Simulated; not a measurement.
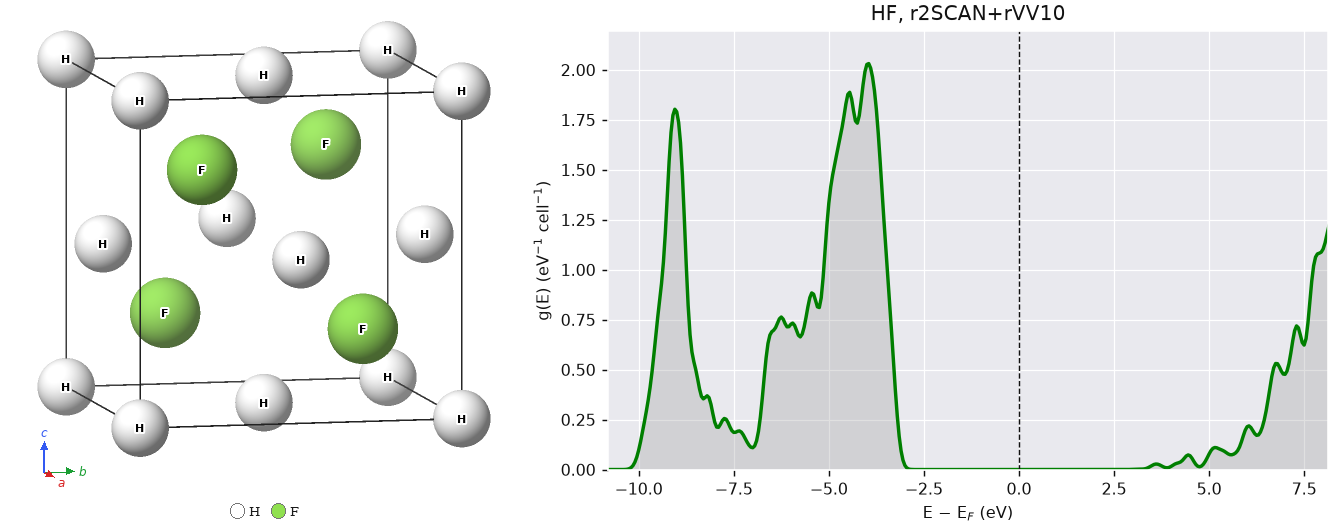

Density of states, beside the structure. Energies are counted from the Fermi level. The curve is built from the levels of the k mesh with Gaussians 0.3 eV wide, which also blur the band edges.

This input was run:

```
crystal:
  lattice:
    - [0.0, 1.7253993353, 1.7253993353]
    - [1.7253993353, 0.0, 1.7253993353]
    - [1.7253993353, 1.7253993353, 0.0]
  atoms:
    - { symbol: H, position: [0.0, 0.0, 0.0] }
    - { symbol: F, position: [0.75, 0.75, 0.75] }
kpoints:
  mp_grid: { grid: [14, 14, 14] }
  band_path:
    path:
      - [0.0, 0.0, 0.0]
      - [-0.5, -0.5, 0.0]
      - [-0.375, -0.375, 0.25]
      - [-0.375, 0.0, 0.375]
      - [0.0, 0.0, 0.5]
      - [-0.5, -0.25, 0.25]
    npoints: 1
hamiltonian:
  xc: r2scan
  dispersion: rvv10
scf:
  occupations: { method: fermi_dirac, width: 0.03 }
  n_extra_bands: 4
output:
  forces: true
  stress: true
  eigenvalues: true
```

Launched with:
```bash
dft run input.yaml --threads 2 --pin off --max-ram 2211MiB --backend cpu --events-out ev --progress --plain --runs-dir out
```

> Metal or insulator, going by the density of states?

There is a gap; over the k points computed it is 6.35 eV (direct among those points).

> How wide is the upper valence band?

The upper group of valence states starts about 6.8 eV under the valence-band top (which lies at −3.2 eV on this axis), with a gap beneath it; it holds about 6 electrons a cell.

Cost: the r2SCAN+rVV10 single point behind this (2 atoms in its input) took 2 s on 2 threads of Arm Neoverse V1, with a peak memory of 0.3 GiB. The host was shared, so the time is rough. The program was a development build.
